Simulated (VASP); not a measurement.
# Density of states by layer: Au(100)

A slab of 7 layers with Au(100) faces, relaxed. Computed with PBEsol in VASP (a plane-wave cutoff of 320 eV and 10 × 10 × 1 k-points). The map gives each layer's density of states an atom. Energies come in steps of 0.2 eV.

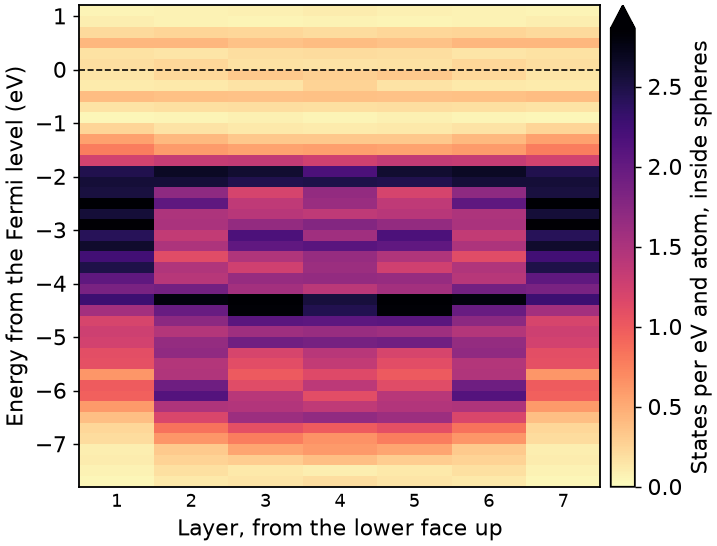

The filled d band is narrower in the outermost layers, with a standard deviation of 1.3 eV against 1.6 eV in the middle. Atoms with fewer neighbours have narrower bands, which is what this shows. The centre of the filled d band lies 0.6 eV higher in the outermost layers. The clean Au(100) surface reconstructs in reality, which this small cell leaves out. Spin–orbit coupling is left out.

Run time: 51 s on 4 MPI ranks of AMD EPYC 7R13 (Zen 3), shared host (VASP, SCF, PBEsol, Au, 7 atoms, k-mesh 10×10×1, cutoff 320 eV).
